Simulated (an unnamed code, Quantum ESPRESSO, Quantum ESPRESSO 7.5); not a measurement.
# 2H-WOS, 1 layer: biaxial strain by an ASE script

How do the band edges of 2H-WOS, 1 layer move against the vacuum when the sheet is stretched?

Calculated with Quantum ESPRESSO 7.5; plane-wave DFT, PBE, GBRV ultrasoft pseudopotentials (geometry by the unnamed code with PAW datasets; geometry under PBE).

## 1. Set-up

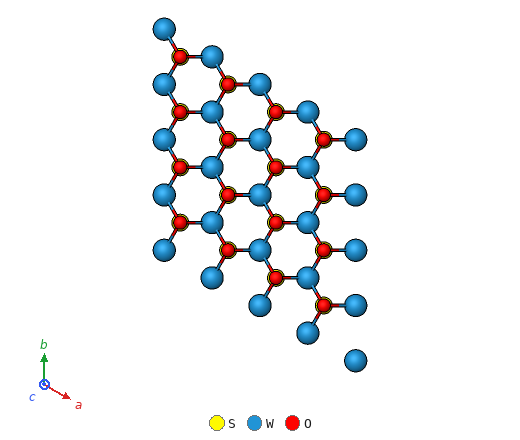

The starting structure, seen from above (sulfur yellow, tungsten blue, oxygen red). 4×4×1 cells are drawn. Bonds to atoms that aren't drawn are left out. Some periodic images of atoms are drawn too.

The cell holds 3 atoms: 1 S, 1 W and 1 O. Cell: a = 3.053 Å, b = 3.053 Å, c = 18.022 Å, α = 90.0°, β = 90.0°, γ = 120.0°. It derives from WOS. Vacuum lies along c.

This sheet is a model structure: its symmetry is held, and its stability is not tested here.

## 2. Geometry from the unnamed code

The geometry comes first, from a plane-wave PAW code, so that the later runs on this slab share one structure.

input.yaml reads:

```yaml
crystal:
  lattice:
    - [3.052956, 0.0, 0.0]
    - [-1.526478, 2.6439374526, 0.0]
    - [0.0, 0.0, 18.022203858]
  atoms:
    - { symbol: S, position: [0.3333333333, 0.6666666667, 0.4161533217] }
    - { symbol: W, position: [0.0, 0.0, 0.5167050466] }
    - { symbol: O, position: [0.3333333333, 0.6666666667, 0.5838466783] }
kpoints:
  mp_grid: { grid: [12, 12, 1] }
hamiltonian:
  xc: pbe
scf:
  occupations: { method: fermi_dirac, width: 0.05 }
  convergence: { dr2_threshold: 1.0e-08 }
efield:
  axis: 3
  dipole_correction: true
  ramp_position: 0.97
  ramp_width: 0.04
relax:
  f_tol: 0.01
  cell: { fix: [c, alpha, beta] }
output:
  write_potential: true
  write_density: true
  volumetric_format: npy
```

Started as:

```bash
> dft run input.yaml --threads 2 --pin off --max-ram 4096MiB --backend cpu --events-out ev --progress --plain --runs-dir out
```

Numbers of over 12 decimals in the logs are rounded to 6 here.

What it wrote:

```text
Warning: relax.cell: scf.convergence.dr2_threshold = 1e-8 eV is looser than the 3e-10 eV advised for a relaxation that steers and ends on the stress (1e-10 eV for each atom of the cell: 3). What an SCF threshold leaves in a stress goes as its square root, and in the free energy as the threshold itself, and one threshold admits the most on a small cell: [figures from the program's tests cut] Set scf.convergence.dr2_threshold to 3e-10 eV or tighter. The threshold is an SCF's pass mark: one that does not reach it within its budget of iterations ends unconverged, or closes short of it on a stop that the run arms, and scf.convergence.dr2_threshold's page says what that costs each kind of run
Engine: dft, aarch64-unknown-linux-gnu
Pseudopotentials: kind: paw
Pseudopotential: S, paw, valence charge 6, recommended cutoff 420 eV (normal), S.paw
Pseudopotential: W, paw, valence charge 14, recommended cutoff 420 eV (normal), W.paw
Pseudopotential: O, paw, valence charge 6, recommended cutoff 420 eV (normal), O.paw
Functional definition: PBE
  parameter kappa = 0.804
  parameter beta = 0.066725
  exchange = pbe_x(kappa = kappa, mu = beta*pi^2/3)
  correlation = pbe_c(beta = beta)
Crystal: 3 atoms, lattice volume = 145.472 Å³
Basis set: ecut = 420 eV, 2821 PW (Γ), exchange–correlation on 48×48×250 points (8 copies of the dense FFT grid, shifted against one another)
Bands: 17, of which v1, the nominal top of the filled ones, is band 13 counted from 1 (12 counted from 0)
Symmetry: 6 space group operations
Space group: P3m1 (ITA 156), of the structure as read, at distance tolerance 5.3e-5 Å
k-points: 19 of 144 (time reversal used)
Non-local potential: S, projectors of the file, l = 0: 2, l = 1: 2, l = 2: 2
Non-local potential: W, projectors of the file, l = 0: 3, l = 1: 2, l = 2: 2, l = 3: 1
Non-local potential: O, projectors of the file, l = 0: 2, l = 1: 2, l = 2: 1
PAW form: soft (Blöchl's): semilocal exchange-correlation on the pseudo side does not see the compensation charge
PAW one-centre angular grid: S, 110 points (default); XC on 64 Gauss nodes
PAW one-centre angular grid: W, 590 points (default); XC on 64 Gauss nodes
PAW one-centre angular grid: O, 110 points (default); XC on 64 Gauss nodes
Initial density: superposition of atomic densities (neutral atoms: chi_scale 0, normalization atom), corrected by the library's trained network
Initial wavefunctions: pseudopotential atomic-orbital guess
Functional: x = pbe(κ = 0.804, μ = 0.219515), c = pbe(β = 0.066725)
SCF iter   1: F=—  HF=-11855.274497 eV  |F-HF|=—  |Δ(HF+E_count)|=         —  Δρ=4.17e-3  dr2=2.89e-2  ethr=1.77e-3  p=-0.072 e·Å  D=-8.97e-2 V/Å  ΔV_dip=1.62 eV  dr2_dipole=5.35e-4  V_vac-E_F(+/−)=6.21/4.59 eV  ⟨swp⟩=9.2  Hψ=2241  notcnv=0
efield: sawtooth ramp at fractional position 0.9700 (set: `efield.ramp_position`, or a place that a band, a saddle search or an elastic batch's reference lends), width 0.0400; the density the first Hamiltonian is built on has a dipole p = -0.072 e·Å; the dipole correction subtracts the counter field D = -8.97e-2 V/Å, which shifts the + side's vacuum level by +1.62 eV against the − side's; the planar-averaged density in the ramp window peaks in size at 4.5e-5 e/Å³
preconditioner: auto → none  [insulator: Δε(μ)=1.435 eV  Ē_g=9.228 eV  σ=0.050 eV  W_gap=1.00  n_scr=10 (ndim 8)  ℏωp=13.1 eV  f_vac=0.659  D(μ)=0.00/eV (n_scr^D=0)  ε∞_Penn≈3.0]
SCF iter   2: F=—  HF=-11855.288132 eV  |F-HF|=—  |Δ(HF+E_count)|=   1.36e-2  Δρ=5.18e-3  dr2=9.78e-2  ethr=1.11e-4  p=-0.057 e·Å  D=-7.15e-2 V/Å  ΔV_dip=1.29 eV  dr2_dipole=1.95e-2  V_vac-E_F(+/−)=5.81/4.52 eV  ⟨swp⟩=3.9  Hψ=959  notcnv=0
SCF iter   3: F=—  HF=-11855.286635 eV  |F-HF|=—  |Δ(HF+E_count)|=   1.50e-3  Δρ=3.89e-3  dr2=1.10e-1  ethr=1.11e-4  p=-0.092 e·Å  D=-1.14e-1 V/Å  ΔV_dip=2.06 eV  dr2_dipole=2.45e-2  V_vac-E_F(+/−)=6.16/4.10 eV  ⟨swp⟩=3.0  Hψ=653  notcnv=0
SCF iter   4: F=—  HF=-11855.280787 eV  |F-HF|=—  |Δ(HF+E_count)|=   5.85e-3  Δρ=2.90e-3  dr2=4.63e-2  ethr=1.11e-4  p=-0.087 e·Å  D=-1.08e-1 V/Å  ΔV_dip=1.94 eV  dr2_dipole=1.02e-2  V_vac-E_F(+/−)=6.13/4.19 eV  ⟨swp⟩=1.0  Hψ=459  notcnv=0
SCF iter   5: F=—  HF=-11855.277186 eV  |F-HF|=—  |Δ(HF+E_count)|=   3.60e-3  Δρ=8.79e-4  dr2=2.79e-3  ethr=1.11e-4  p=-0.080 e·Å  D=-9.94e-2 V/Å  ΔV_dip=1.79 eV  dr2_dipole=5.12e-4  V_vac-E_F(+/−)=6.05/4.26 eV  ⟨swp⟩=2.0  Hψ=422  notcnv=0
SCF iter   6: F=—  HF=-11855.277224 eV  |F-HF|=—  |Δ(HF+E_count)|=   3.72e-5  Δρ=1.75e-4  dr2=4.08e-5  ethr=1.07e-5  p=-0.079 e·Å  D=-9.88e-2 V/Å  ΔV_dip=1.78 eV  dr2_dipole=6.46e-6  V_vac-E_F(+/−)=6.04/4.26 eV  ⟨swp⟩=2.0  Hψ=379  notcnv=0
SCF iter   7: F=—  HF=-11855.277262 eV  |F-HF|=—  |Δ(HF+E_count)|=   3.85e-5  Δρ=4.00e-5  dr2=1.21e-6  ethr=1.57e-7  p=-0.079 e·Å  D=-9.86e-2 V/Å  ΔV_dip=1.78 eV  dr2_dipole=3.06e-8  V_vac-E_F(+/−)=6.04/4.26 eV  ⟨swp⟩=3.3  Hψ=596  notcnv=0
SCF iter   8: F=—  HF=-11855.277237 eV  |F-HF|=—  |Δ(HF+E_count)|=   2.54e-5  Δρ=9.55e-6  dr2=9.35e-8  ethr=4.67e-9  p=-0.079 e·Å  D=-9.85e-2 V/Å  ΔV_dip=1.77 eV  dr2_dipole=2.41e-9  V_vac-E_F(+/−)=6.04/4.26 eV  ⟨swp⟩=2.6  Hψ=625  notcnv=0
SCF iter   9: F=-11855.277237 eV  HF=-11855.277237 eV  |F-HF|=1.41e-8  |Δ(HF+E_count)|=   2.47e-8  Δρ=2.80e-6  dr2=5.68e-9  ethr=3.85e-11  p=-0.079 e·Å  D=-9.85e-2 V/Å  ΔV_dip=1.77 eV  dr2_dipole=7.57e-10  V_vac-E_F(+/−)=6.04/4.26 eV  ⟨swp⟩=9.9  Hψ=2716  notcnv=0
SCF 1 converged in 9 iterations: F = -11855.277237 eV  dr2 = 5.68e-9
  greatest PAW one-centre occupation: 1.000 electrons in one spin orbital (limit 2), on the W atom at site 1 (counted from 0), in its partial waves of l = 0
relax step   1: F+E_penalty+E_count = -11855.27723664 eV  Δ(F+E_penalty+E_count) = +0.000e0 eV  max|allowed force component| = 3.108e0 eV/Å  Δτ_max = 0.0000 Å  P = -5.487 GPa  Ω = 145.472 Å³  fix = [c, alpha, beta]  reactions: c -8.035 GPa  (9 SCF iters, accepted)
Crystal: 3 atoms, lattice volume = 142.959 Å³
Basis set: ecut = 420 eV, 2737 PW (Γ), exchange–correlation on 48×48×250 points (8 copies of the dense FFT grid, shifted against one another)
Initial density: handed on by an earlier stage of this run
Initial wavefunctions: those handed on with the density
iter 1 solved again at ethr=6.45e-4 eV; its pass at ethr=3.10e-3 eV (dr2=1.68e-1 eV) is discarded
SCF iter   1: F=—  HF=-11855.638150 eV  |F-HF|=—  |Δ(HF+E_count)|=         —  Δρ=1.23e-2  dr2=1.89e-1  ethr=6.45e-4  p=-0.078 e·Å  D=-9.85e-2 V/Å  ΔV_dip=1.78 eV  dr2_dipole=2.99e-3  V_vac-E_F(+/−)=6.10/4.32 eV  ⟨swp⟩=1.6  Hψ=2617  notcnv=0
[...]
SCF iter   8: F=—  HF=-11855.672524 eV  |F-HF|=—  |Δ(HF+E_count)|=   1.75e-8  Δρ=3.87e-6  dr2=2.56e-8  ethr=1.57e-9  p=-0.073 e·Å  D=-9.37e-2 V/Å  ΔV_dip=1.69 eV  dr2_dipole=9.52e-10  V_vac-E_F(+/−)=5.71/4.02 eV  ⟨swp⟩=3.0  Hψ=718  notcnv=0
SCF iter   9: F=-11855.672524 eV  HF=-11855.672524 eV  |F-HF|=1.33e-10  |Δ(HF+E_count)|=   4.33e-9  Δρ=1.48e-6  dr2=1.37e-9  ethr=3.85e-11  p=-0.073 e·Å  D=-9.37e-2 V/Å  ΔV_dip=1.69 eV  dr2_dipole=2.12e-11  V_vac-E_F(+/−)=5.71/4.02 eV  ⟨swp⟩=11.5  Hψ=2494  notcnv=0
SCF 3 converged in 9 iterations: F = -11855.672524 eV  dr2 = 1.37e-9
relax step   3: F+E_penalty+E_count = -11855.67252436 eV  Δ(F+E_penalty+E_count) = -8.218e-2 eV  max|allowed force component| = 4.680e-1 eV/Å  Δτ_max = 0.0857 Å  P = -0.351 GPa  Ω = 140.166 Å³  energy of the carried Pulay correction = +3.201e-3 eV  fix = [c, alpha, beta]  reactions: c -1.157 GPa  (9 SCF iters, accepted)
[...]
relax step   4: F+E_penalty+E_count = -11855.67894523 eV  Δ(F+E_penalty+E_count) = -6.421e-3 eV  max|allowed force component| = 8.063e-2 eV/Å  Δτ_max = 0.0199 Å  P = -0.145 GPa  Ω = 141.325 Å³  energy of the carried Pulay correction = +2.492e-3 eV  fix = [c, alpha, beta]  reactions: c -0.097 GPa  (8 SCF iters, accepted)
[...]
relax step   5: F+E_penalty+E_count = -11855.67934814 eV  Δ(F+E_penalty+E_count) = -4.029e-4 eV  max|allowed force component| = 2.166e-3 eV/Å  Δτ_max = 0.0014 Å  P = -0.002 GPa  Ω = 141.060 Å³  energy of the carried Pulay correction = +2.653e-3 eV  fix = [c, alpha, beta]  reactions: c +0.011 GPa  (6 SCF iters, accepted)
Initial wavefunctions: pseudopotential atomic-orbital guess (no wavefunctions were taken with the density)
iter 1 solved again at ethr=6.90e-7 eV; its pass at ethr=3.10e-3 eV (dr2=1.79e-4 eV) is discarded
SCF iter   1: F=—  HF=-11855.677248 eV  |F-HF|=—  |Δ(HF+E_count)|=         —  Δρ=9.30e-5  dr2=1.93e-6  ethr=6.90e-7  p=-0.070 e·Å  D=-8.96e-2 V/Å  ΔV_dip=1.61 eV  dr2_dipole=1.11e-8  V_vac-E_F(+/−)=5.66/4.04 eV  ⟨swp⟩=4.2  Hψ=3398  notcnv=0
efield: sawtooth ramp at fractional position 0.9700 (set: `efield.ramp_position`, or a place that a band, a saddle search or an elastic batch's reference lends), width 0.0400; the density the first Hamiltonian is built on has a dipole p = -0.070 e·Å; the dipole correction subtracts the counter field D = -8.96e-2 V/Å, which shifts the + side's vacuum level by +1.61 eV against the − side's; the planar-averaged density in the ramp window peaks in size at 4.2e-6 e/Å³
SCF iter   2: F=—  HF=-11855.677276 eV  |F-HF|=—  |Δ(HF+E_count)|=   2.77e-5  Δρ=5.19e-5  dr2=3.46e-6  ethr=7.43e-9  p=-0.070 e·Å  D=-8.95e-2 V/Å  ΔV_dip=1.61 eV  dr2_dipole=4.48e-7  V_vac-E_F(+/−)=5.66/4.04 eV  ⟨swp⟩=3.7  Hψ=752  notcnv=0
SCF iter   3: F=—  HF=-11855.677277 eV  |F-HF|=—  |Δ(HF+E_count)|=   1.20e-6  Δρ=4.98e-5  dr2=1.03e-5  ethr=7.43e-9  p=-0.070 e·Å  D=-8.99e-2 V/Å  ΔV_dip=1.62 eV  dr2_dipole=2.39e-6  V_vac-E_F(+/−)=5.66/4.04 eV  ⟨swp⟩=2.5  Hψ=505  notcnv=0  recentre
SCF iter   4: F=—  HF=-11855.677276 eV  |F-HF|=—  |Δ(HF+E_count)|=   9.57e-7  Δρ=1.90e-5  dr2=1.08e-6  ethr=7.43e-9  p=-0.070 e·Å  D=-8.95e-2 V/Å  ΔV_dip=1.61 eV  dr2_dipole=1.56e-7  V_vac-E_F(+/−)=5.66/4.04 eV  ⟨swp⟩=2.6  Hψ=486  notcnv=0
SCF iter   5: F=—  HF=-11855.677276 eV  |F-HF|=—  |Δ(HF+E_count)|=   4.64e-8  Δρ=5.89e-6  dr2=1.64e-8  ethr=4.14e-9  p=-0.070 e·Å  D=-8.96e-2 V/Å  ΔV_dip=1.62 eV  dr2_dipole=9.82e-10  V_vac-E_F(+/−)=5.66/4.04 eV  ⟨swp⟩=2.0  Hψ=373  notcnv=0
SCF iter   6: F=-11855.677276 eV  HF=-11855.677276 eV  |F-HF|=7.82e-10  |Δ(HF+E_count)|=   9.86e-9  Δρ=2.05e-6  dr2=1.80e-9  ethr=3.85e-11  p=-0.070 e·Å  D=-8.96e-2 V/Å  ΔV_dip=1.61 eV  dr2_dipole=1.75e-11  V_vac-E_F(+/−)=5.66/4.04 eV  ⟨swp⟩=13.6  Hψ=2895  notcnv=0
SCF 6 converged in 6 iterations: F = -11855.677276 eV  dr2 = 1.80e-9
relax step   6: F+E_penalty+E_count = -11855.67727642 eV  Δ(F+E_penalty+E_count) = +2.072e-3 eV  max|allowed force component| = 1.709e-3 eV/Å  Δτ_max = 0.0000 Å  P = -0.028 GPa  Ω = 141.060 Å³  fix = [c, alpha, beta]  reactions: c -0.001 GPa  stress off target by 4.19e-2 GPa on what of the cell is left free  SCF on the basis re-selected at this cell (its energy is not comparable with the rows above)  (6 SCF iters)
basis re-selected at this cell: Δ(F+E_penalty+E_count) = +2.072e-3 eV, ΔP = -0.026 GPa vs the last step (what re-selecting the basis moved, of the pressure what is left beyond the Pulay correction that the steps carried, after the strain that the cell walked since its last selection, with what the two solves' SCF thresholds leave and, on support functions, any second-order correction that the steps lacked; it is no m [...]
WARN: The output density's exchange-correlation potential varies sharply where the density is thin. Do not read a vacuum level from v_tot or v_xc, or from such a field of the output density. On a cell that repeats whose density bears no net charge and no dipole along the vacuum's axis use v_es (v_loc + v_h of the components); under efield.dipole_correction with no amplitude use v_es + v_field, which holds any externa [...]
SCF converged after 6 iterations
Free energy (F): -11855.677276 eV
Harris-Foulkes:  -11855.677276 eV  (|F-HF|=7.82e-10)
Internal energy: -11855.677276 eV  (E = F + TS)
E sigma→0 (E₀):  -11855.677276 eV
Fermi energy:    0.694514 eV
Dipole field:    D = -0.089606 V/Å  (p = -0.069852 e·Å, saw-weighted, corrected)
Work function:   Φ+ = 5.6571 eV   Φ− = 4.0421 eV
Levels:          The Fermi level and band energies are counted from a zero that moves with the ramp; work functions are not
--- Per-component energies (eV) ---
  E_band       = -511.853556
  E_kinetic    = 732.587950
  E_local      = -15997.416268  (includes V_loc(G=0)·N_el)
  E_nonlocal   = 76.055705
  E_hartree    = 7630.884988
  E_xc         = -438.059714
  E_vxc        = -420.669290  (∫ρ·V_xc dr)
  E_paw        = -9320.188225  (= ΣΔE_a)
  E_vpaw       = -164.955242  (= ΣTr[D̂ρ^β])
  E_aug_tail   = 0.002362  (compensation charges beyond the density's cutoff)
  E_efield     = 0.003130  (sawtooth field / dipole correction)
  E_vefield    = 0.772026  (∫n·V_field dr)
  E_ewald      = 5460.452796
  E_smearing   = -0.000000  (= −TS)
  E_closure    = -0.000000  (closes the sum)
  Σ components = -11855.677276   (vs F -11855.677276, Δ=0.00e0)
--- Forces (eV/Å), atoms counted from 1 ---
  atom   1  S     -0.00000000     0.00000000     0.00100447
  atom   2  W      0.00000000    -0.00000000    -0.00170299
  atom   3  O      0.00000000    -0.00000000     0.00071632
  max |Σ_I F_I| component: 1.78e-5 eV/Å
--- Stress (GPa, compression-positive) ---
       -0.041943       0.000000       0.000000
        0.000000      -0.041943       0.000000
        0.000000       0.000000      -0.000878
  P = ⅓ Tr σ = -0.0283 GPa (-0.283 kbar)
--- Band table (eV; the first three rows and the last of 19) ---
  k-point 0: bands = [... 9 lower, -3.5557, -2.2993, -2.2993, -0.0669, 2.2641, 2.2641, 2.7906, 2.7906]
  k-point 1: bands = [... 9 lower, -3.5515, -2.5422, -2.4088, -0.1968, 2.1511, 2.2703, 2.5977, 2.9352]
  k-point 2: bands = [... 9 lower, -3.8948, -2.8544, -2.6116, -0.6512, 1.9681, 2.2315, 2.5222, 3.3626]
  k-point 18: bands = [... 9 lower, -5.1002, -4.2749, -3.2729, -1.0182, 1.4765, 3.0605, 3.9123, 4.6610]
--- Relaxed structure (5 steps of the walk, 5 accepted, 1 SCFs on fresh bases) ---
  F+E_penalty+E_count = -11855.67727642 eV   max|allowed force component| = 1.709e-3 eV/Å   (the final SCF, on the basis selected at the relaxed cell)
  cell:  # Å, volume = 141.0602 Å³
    - [3.006304, 0, 0]
    - [-1.503152, 2.603536, 0]
    - [0, 0, 18.022203858]
  atoms:
    - { symbol: S, position: [0.333333, 0.666667, 0.423551] }
    - { symbol: W, position: [-3.1026769125238106e-19, -3.762796953775371e-17, 0.514245] }
    - { symbol: O, position: [0.333333, 0.666667, 0.578909] }
```

Run time: 13 s. Hardware: 2 threads of Arm Neoverse V2, shared host; peak memory 0.45 GiB; 25 s of CPU time.

Relaxation path:

| step | energy less that of the first step (eV) | largest force component (eV/Å) | pressure (GPa) | volume (Å³) |
| --- | --- | --- | --- | --- |
| 1 | 0.0000 | 3.1080 | -5.49 | 145.47 |
| 2 | -0.3131 | 1.9745 | 1.50 | 142.96 |
| 3 | -0.3953 | 0.4680 | -0.35 | 140.17 |
| 4 | -0.4017 | 0.0806 | -0.14 | 141.32 |
| 5 | -0.4021 | 0.0022 | 0.00 | 141.06 |
| 6* | -0.4000 | 0.0017 | -0.03 | 141.06 |

Relaxation steps marked * repeat the geometry before them on a plane-wave basis chosen anew for their cell, so energy and pressure can jump there.

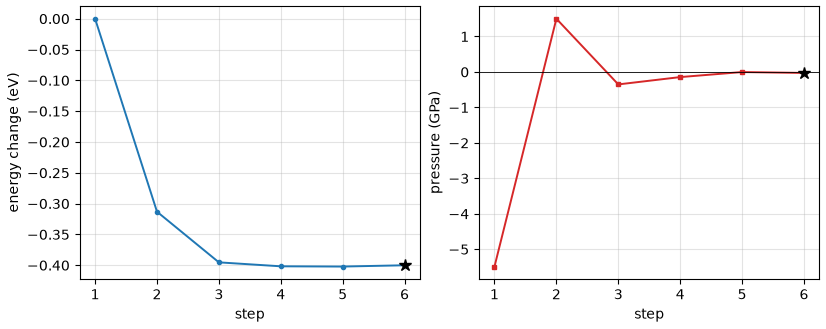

Energy and pressure along the relaxation. Stars mark steps on a basis chosen anew.

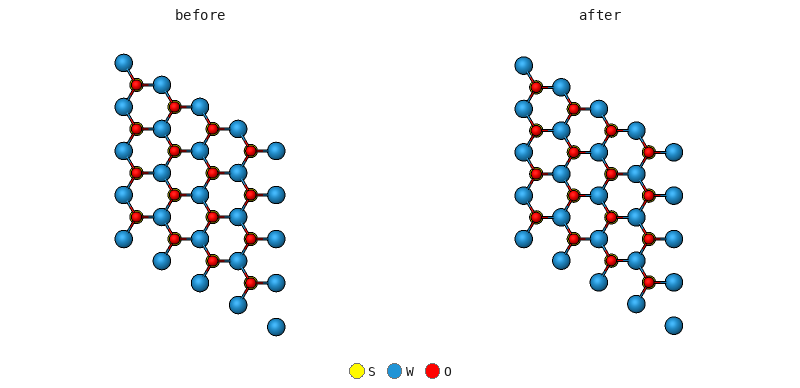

The structure before and after the relaxation, drawn at the same scale. Bonds to atoms that aren't drawn are left out.

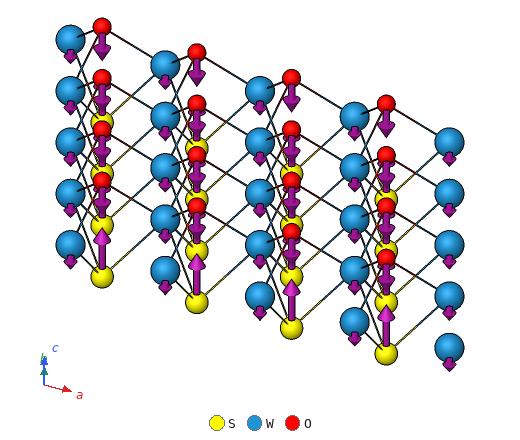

Displacements in the relaxation, exaggerated, measured against the changing cell; the longest in the cell stands for 0.13 Å. Bonds to atoms that aren't drawn are left out. 4×4×1 cells are drawn. Some periodic images of atoms are drawn too.

| cell as run | before | after | change |
| --- | --- | --- | --- |
| a (Å) | 3.053 | 3.006 | -1.5 % |
| b (Å) | 3.053 | 3.006 | -1.5 % |

The atoms that moved most (Å, along periodic axes as changes of fractional coordinates times the final cell, across vacuum about the mean position):

| atom | dx | dy | dz | length |
| --- | --- | --- | --- | --- |
| S1 | 0.000 | 0.000 | 0.133 | 0.133 |
| O3 | 0.000 | 0.000 | -0.089 | 0.089 |
| W2 | 0.000 | 0.000 | -0.044 | 0.044 |

The relaxed structure:

```cif
data_structure
_symmetry_space_group_name_H-M 'P 1'
_symmetry_Int_Tables_number 1
_cell_length_a 3.0063
_cell_length_b 3.0063
_cell_length_c 18.0222
_cell_angle_alpha 90.000
_cell_angle_beta 90.000
_cell_angle_gamma 120.000
_cell_volume 141.06
loop_
_atom_site_label
_atom_site_type_symbol
_atom_site_fract_x
_atom_site_fract_y
_atom_site_fract_z
_atom_site_occupancy
S1 S 0.33333 0.66667 0.42355 1
W2 W 0.00000 0.00000 0.51425 1
O3 O 0.33333 0.66667 0.57891 1
```

Read from the output:

* free energy: -11855.6773 eV
* Fermi energy: 0.6945 eV
* gap by band count: 1.543 eV
* symmetry operations: 6
* dipole along the normal: -0.06985 e·Å
* vacuum level at the upper face over a Fermi level inside the gap: 5.657 eV
* vacuum level at the lower face over a Fermi level inside the gap: 4.042 eV

[end of part 1 of 2]

[Logs are printed without paths, hosts, clocks, repeated set-up lines and the standing remarks that a program may print on its own settings, such as how far it seeks lower states.]

[Hosts, paths, dates, database ids (printed as entryN), source tags and the programs' standing remarks are cut or masked in the printed files.]

[Maps of the electrostatic potential energy from the unnamed code leave out the sawtooth potential of an applied field or a dipole correction, so their vacuum need not be flat; planar profiles and work functions include it.]
